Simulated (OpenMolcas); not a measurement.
# AlH2S (SMILES [AlH][SH]), step by step

Wanted: the energy (UHF/STO-3G), then the energy (CASSCF(3,3)/STO-3G), then the energy (CASPT2(3,3)/STO-3G), then the energy (SC-NEVPT2(3,3)/STO-3G), then the energy (MRCI(3,3)/STO-3G) of AlH2S. 

Program for the calculation: OpenMolcas 26.06.

1 further run of the same task is left out (set aside as unsound or not needed).

### Step 1. The molecule

AlH2S has 4 atoms, charge 0, and is taken as a doublet. SMILES: `[AlH][SH]`. The S2–H4 distance was set to 2.658 Å, away from the relaxed value. At this shape a bond of the SMILES string is far longer than usual.

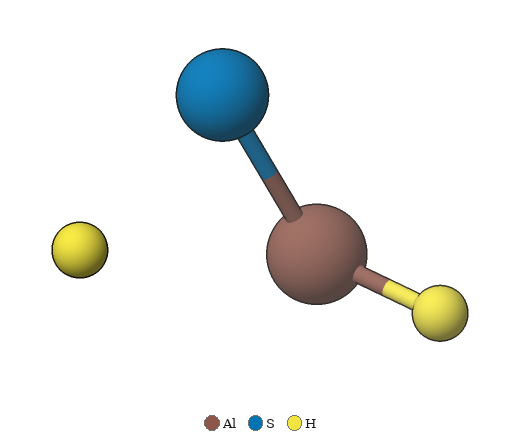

Viewed from a chosen angle; aluminium brown, sulfur blue, hydrogen yellow.

### Step 2. A single-point energy at UHF/STO-3G (run 1)

step1.input reads:

```
* AlH2S Hartree-Fock
&GATEWAY
BasLib = $CurrDir
Coord
4
angstrom
Al       1.118308      -1.626991       0.148375
S        2.026948       0.388599       0.326405
H        0.317048      -2.196691       1.376115
H       -0.168730       1.607180      -0.544510
Basis = STO-3G
Group = NoSym
&SEWARD
&SCF
UHF
Spin = 2
Scramble = 0.25
PrOrbitals = 1 1
```

The basis set STO-3G is read from a file made from the Basis Set Exchange's data (not shown).

On the command line:

```console
$ export MOLCAS_MEM=1860
$ pymolcas step1.input > step1.log
```

Output:

```text
--- Start Module: gateway ---
[...]
--- Stop Module: gateway /rc=_RC_ALL_IS_WELL_ ---
--- Start Module: seward ---
[...]
      Basis functions           20
--- Stop Module: seward /rc=_RC_ALL_IS_WELL_ ---
--- Start Module: scf ---
[...]
       Convergence after  27 Iterations
[...]
::    Total SCF energy                               -633.1764941100
[...]
      Total spin, S                                     0.8887086614
[...]
      Total electronic charge=   31.000000
      Total            charge=   -0.000000
[...]
      Dipole Moment (debye):
      Origin of the operator (angstrom)=    1.5603   -0.5260    0.2506
                   X= -3.2264E-01               Y= -2.3873E+00               Z= -1.2461E+00           Total=  2.7122E+00
      Quadrupole Moment (debye*angstrom):
[...]
--- Stop Module: scf /rc=_RC_ALL_IS_WELL_ ---
[...]
```

Run time: 1.4 s. Hardware: 1 thread of Intel Xeon 6975P-C (Granite Rapids), shared host; peak memory 0.37 GiB.

### Step 3. A single-point energy at CASSCF(3,3)/STO-3G (run 2)

step2.inp reads:

```
&GATEWAY
 BasLib = $CurrDir
 Coord
 4
 angstrom
 Al       1.118308      -1.626991       0.148375
 S        2.026948       0.388599       0.326405
 H        0.317048      -2.196691       1.376115
 H       -0.168730       1.607180      -0.544510
 Basis = STO-3G
 Group = NoSym

&SEWARD

&RASSCF
 FileOrb = $CurrDir/step1.UnaOrb
 Spin = 2
 Nactel = 3 0 0
 Inactive = 14
 Ras2 = 3
 OrbListing = Nothing
 OrbAppear = Compact
```

The basis set STO-3G is read from a file made from the Basis Set Exchange's data (not shown).

On the command line:

```console
$ export MOLCAS_MEM=1860
$ pymolcas step2.inp > step2.log
```

Output:

```text
--- Start Module: gateway ---
[...]
--- Stop Module: gateway /rc=_RC_ALL_IS_WELL_ ---
--- Start Module: seward ---
[...]
      Basis functions           20
--- Stop Module: seward /rc=_RC_ALL_IS_WELL_ ---
--- Start Module: rasscf ---
[...]
      Number of active orbitals                  3
[...]
      Spin quantum number                      0.5
[...]
      Active orbitals                            3
[...]
      Number of CSFs                             8
[...]
      Number of root(s) required                 1
[...]
      Convergence after 22 iterations
[...]
      printout of CI-coefficients larger than  0.05 for root  1
      energy=    -633.184135
      conf/sym  111     Coeff  Weight
             1  2u0  -0.88660 0.78607
             8  0u2  -0.46164 0.21311
      Natural orbitals and occupation numbers for root  1
      sym 1:   1.572926   1.000028   0.427046
      ************************************************************************************************************************
      *                                                    Final results                                                     *
[...]
::    RASSCF root number  1 Total energy:   -633.18413503
[...]
      Total electronic charge=   31.000000
      Total            charge=   -0.000000
[...]
      Dipole Moment (debye):
      Origin of the operator (angstrom)=    1.5603   -0.5260    0.2506
                   X= -5.3253E-01               Y= -2.6920E+00               Z= -1.1678E+00           Total=  2.9823E+00
      Quadrupole Moment (debye*angstrom):
[...]
--- Stop Module: rasscf /rc=_RC_ALL_IS_WELL_ ---
[...]
```

It took 1.6 s on 1 thread of Intel Xeon 6975P-C (Granite Rapids), shared host; peak memory 0.37 GiB.

### Step 4. The energy at CASPT2(3,3)/STO-3G (run 3)

step3.inp reads:

```
* AlH2S CASPT2

&GATEWAY
 BasLib = $CurrDir
 Coord
 4
 angstrom
 Al       1.118308      -1.626991       0.148375
 S        2.026948       0.388599       0.326405
 H        0.317048      -2.196691       1.376115
 H       -0.168730       1.607180      -0.544510
 Basis = STO-3G
 Group = NoSym

&SEWARD

&RASSCF
 FileOrb = $CurrDir/step2.RasOrb
 Spin = 2
 Nactel = 3 0 0
 Inactive = 14
 Ras2 = 3
 OrbListing = Nothing
 OrbAppear = Compact

&CASPT2
 Imaginary = 0.1
 Frozen = 10
```

The basis set STO-3G is read from a file made from the Basis Set Exchange's data (not shown).

On the command line:

```console
$ export MOLCAS_MEM=1860
$ pymolcas step3.inp > step3.log
```

Output:

```text
--- Start Module: gateway ---
[...]
--- Stop Module: gateway /rc=_RC_ALL_IS_WELL_ ---
[...]
      Basis functions           20
[...]
--- Start Module: rasscf ---
[...]
      Number of active orbitals                  3
[...]
      Spin quantum number                      0.5
[...]
      Active orbitals                            3
[...]
      Number of CSFs                             8
[...]
      Number of root(s) required                 1
[...]
      Convergence after  4 iterations
[...]
      printout of CI-coefficients larger than  0.05 for root  1
      energy=    -633.184135
      conf/sym  111     Coeff  Weight
             1  2u0  -0.88660 0.78607
             8  0u2  -0.46164 0.21311
      Natural orbitals and occupation numbers for root  1
      sym 1:   1.572923   1.000028   0.427049
      ************************************************************************************************************************
      *                                                    Final results                                                     *
[...]
::    RASSCF root number  1 Total energy:   -633.18413503
[...]
      Total electronic charge=   31.000000
      Total            charge=   -0.000000
[...]
      Dipole Moment (debye):
      Origin of the operator (angstrom)=    1.5603   -0.5260    0.2506
                   X= -5.3250E-01               Y= -2.6920E+00               Z= -1.1678E+00           Total=  2.9823E+00
      Quadrupole Moment (debye*angstrom):
[...]
--- Stop Module: rasscf /rc=_RC_ALL_IS_WELL_ ---
--- Start Module: caspt2 ---
[...]
      E2 (Variational):          -0.0338259588
      Total energy:            -633.2179609897
[...]
      Reference weight:           0.97639
[...]
::    CASPT2 Root  1     Total energy:   -633.21796099
[...]
--- Stop Module: caspt2 /rc=_RC_ALL_IS_WELL_ ---
[...]
```

It took 1.2 s on 1 thread of Intel Xeon 6975P-C (Granite Rapids), shared host; peak memory 0.37 GiB.

### Step 5. The energy at SC-NEVPT2(3,3)/STO-3G (run 4)

step4.inp reads:

```
&GATEWAY
BasLib
$CurrDir
Coord
4
angstrom
Al       1.118308      -1.626991       0.148375
S        2.026948       0.388599       0.326405
H        0.317048      -2.196691       1.376115
H       -0.168730       1.607180      -0.544510
Basis
STO-3G
Group
NoSym
&SEWARD
&RASSCF
FileOrb
$CurrDir/step2.RasOrb
Spin
2
Nactel
3 0 0
Inactive
14
Ras2
3
OrbListing
Nothing
OrbAppear
Compact
&CASPT2
SC-NEVPT2
Frozen
10
```

The basis set STO-3G is read from a file made from the Basis Set Exchange's data (not shown).

On the command line:

```console
$ export MOLCAS_MEM=1860
$ pymolcas step4.inp > step4.log
```

Output:

```text
--- Start Module: gateway ---
[...]
--- Stop Module: gateway /rc=_RC_ALL_IS_WELL_ ---
[...]
      Basis functions           20
[...]
--- Start Module: rasscf ---
[...]
      Number of active orbitals                  3
[...]
      Spin quantum number                      0.5
[...]
      Active orbitals                            3
[...]
      Number of CSFs                             8
[...]
      Number of root(s) required                 1
[...]
      Convergence after  4 iterations
[...]
      printout of CI-coefficients larger than  0.05 for root  1
      energy=    -633.184135
      conf/sym  111     Coeff  Weight
             1  2u0  -0.88660 0.78607
             8  0u2  -0.46164 0.21311
      Natural orbitals and occupation numbers for root  1
      sym 1:   1.572923   1.000028   0.427049
      ************************************************************************************************************************
      *                                                    Final results                                                     *
[...]
::    RASSCF root number  1 Total energy:   -633.18413503
[...]
      Total electronic charge=   31.000000
      Total            charge=   -0.000000
[...]
      Dipole Moment (debye):
      Origin of the operator (angstrom)=    1.5603   -0.5260    0.2506
                   X= -5.3250E-01               Y= -2.6920E+00               Z= -1.1678E+00           Total=  2.9823E+00
      Quadrupole Moment (debye*angstrom):
[...]
--- Stop Module: rasscf /rc=_RC_ALL_IS_WELL_ ---
--- Start Module: caspt2 ---
[...]
      E2 (Variational):          -0.0324445382
[...]
      E2 (Variational):          -0.0323651634
      Total energy:            -633.2165001943
[...]
      Reference weight:           0.97844
[...]
::    SC-NEVPT2 Root  1     Total energy:   -633.21650019
[...]
--- Stop Module: caspt2 /rc=_RC_ALL_IS_WELL_ ---
[...]
```

Wall time 1.4 s (1 thread of Intel Xeon 6975P-C (Granite Rapids), shared host); peak memory 0.37 GiB.

### Step 6. A single-point energy at MRCI(3,3)/STO-3G (run 5)

step5.inp reads:

```
&GATEWAY
BasLib=$CurrDir
Coord
4
angstrom
Al       1.118308      -1.626991       0.148375
S        2.026948       0.388599       0.326405
H        0.317048      -2.196691       1.376115
H       -0.168730       1.607180      -0.544510
Basis=STO-3G
Group=NoSym
&SEWARD
&RASSCF
FileOrb=$CurrDir/step2.RasOrb
Spin=2
Nactel=3 0 0
Inactive=14
Ras2=3
OrbListing=Nothing
OrbAppear=Compact
&MOTRA
LumOrb
Frozen=10
&GUGA
Electrons=11
Spin=2
Inactive=4
Active=3
CIAll=1
&MRCI
SDCI
```

The basis set STO-3G is read from a file made from the Basis Set Exchange's data (not shown).

On the command line:

```console
$ export MOLCAS_MEM=1860
$ pymolcas step5.inp > step5.log
```

Output:

```text
--- Start Module: gateway ---
[...]
--- Stop Module: gateway /rc=_RC_ALL_IS_WELL_ ---
[...]
      Basis functions           20
[...]
      Number of active orbitals                  3
[...]
      Spin quantum number                      0.5
[...]
      Active orbitals                            3
[...]
      Number of CSFs                             8
[...]
      Number of root(s) required                 1
[...]
      Convergence after  4 iterations
[...]
      printout of CI-coefficients larger than  0.05 for root  1
      energy=    -633.184135
      conf/sym  111     Coeff  Weight
             1  2u0  -0.88660 0.78607
             8  0u2  -0.46164 0.21311
      Natural orbitals and occupation numbers for root  1
      sym 1:   1.572923   1.000028   0.427049
      ************************************************************************************************************************
      *                                                    Final results                                                     *
[...]
::    RASSCF root number  1 Total energy:   -633.18413503
[...]
      Dipole Moment (debye):
      Origin of the operator (angstrom)=    1.5603   -0.5260    0.2506
                   X= -5.3250E-01               Y= -2.6920E+00               Z= -1.1678E+00           Total=  2.9823E+00
      Quadrupole Moment (debye*angstrom):
[...]
--- Start Module: guga ---
[...]
--- Start Module: mrci ---
[...]
       (But an ACPF correction will be computed)
       USE THE DEFAULT ACPF G-VALUE GFAC=  0.18181818181818182
[...]
                      CI ENERGY:  -633.23433357
[...]
                ACPF CORRECTION:    -0.00318596
[...]
      Total electronic charge=   31.000000
      Total            charge=   -0.000000
[...]
     ACPF CORRECTION:     -0.00318596
[...]
  CI State   1     Total energy:   -633.23433357     QDav:     -0.00394966     QACPF:     -0.00318596
[...]
```

It took 1.4 s on 1 thread of Intel Xeon 6975P-C (Granite Rapids), shared host; peak memory 0.37 GiB.

### Step 7. Results

| quantity | value |
| --- | --- |
| run 1, UHF/STO-3G: total energy | -633.17649 Eh |
| run 1, UHF/STO-3G: dipole moment | 2.71 D |
| run 1, UHF/STO-3G: HOMO energy (highest over α and β) | -4.51 eV |
| run 1, UHF/STO-3G: LUMO energy (lowest over α and β) | 7.01 eV |
| run 1, UHF/STO-3G: ⟨S²⟩ | 1.679 |
| run 2, CASSCF(3,3)/STO-3G: total energy | -633.18414 Eh |
| run 2, CASSCF(3,3)/STO-3G: dipole moment (CASSCF density) | 2.98 D |
| run 3, CASPT2(3,3)/STO-3G: total energy | -633.21796 Eh |
| run 3, CASPT2(3,3)/STO-3G: dipole moment (CASSCF density) | 2.98 D |
| run 4, SC-NEVPT2(3,3)/STO-3G: total energy | -633.21650 Eh |
| run 4, SC-NEVPT2(3,3)/STO-3G: dipole moment (CASSCF density) | 2.98 D |
| run 5, MRCI(3,3)/STO-3G: total energy | -633.23433 Eh |
| run 5, MRCI(3,3)/STO-3G: dipole moment (CASSCF density) | 2.98 D |

In words: ⟨S²⟩ (run 1, UHF/STO-3G) is 1.68 where a pure doublet has 0.75: the reference is spin-contaminated. Mulliken charges (run 2, CASSCF(3,3)/STO-3G) run from -0.28 on S2 to +0.58 on Al1. Mulliken charges (run 4, SC-NEVPT2(3,3)/STO-3G) of the CASSCF density run from -0.28 on S2 to +0.58 on Al1; they depend strongly on the basis. Mulliken charges (run 5, MRCI(3,3)/STO-3G) of the CASSCF density run from -0.28 on S2 to +0.58 on Al1.
